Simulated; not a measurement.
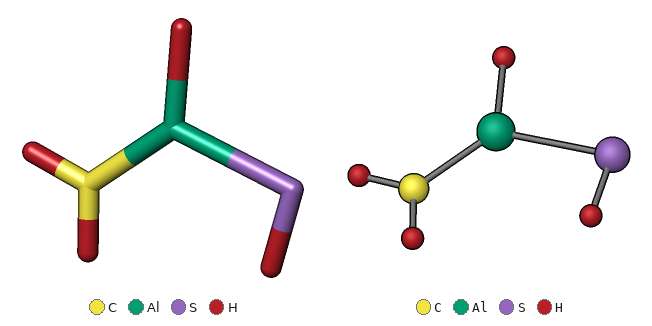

Two views of one molecule.

State: charge −1, singlet. The computed structure is the end point of a PBE0-D4/def2-TZVPD optimisation. No frequency run is at hand to confirm it as a minimum.

**What is the molecular formula?**

CH4AlS(-), 7 atoms: 1 carbon, 4 hydrogen, 1 aluminium and 1 sulfur.

**How many atoms are distinct by symmetry?**

7: 1 C, 1 Al, 1 S, 1 H, 1 H, 1 H, 1 H.

**Give a SMILES string for it.**

[CH2-][AlH][SH]

**Give the symmetry (Schoenflies symbol).**

Cs.

**How many bonds of each kind are drawn?**

2 C–H, 1 C–Al, 1 Al–S, 1 Al–H, 1 S–H.

Cost: the PBE0-D4/def2-TZVPD relaxation behind this (7 atoms in its input) took 40 s of wall time on 2 threads of Arm Neoverse V2. The host was shared with other jobs. The program was a development build.
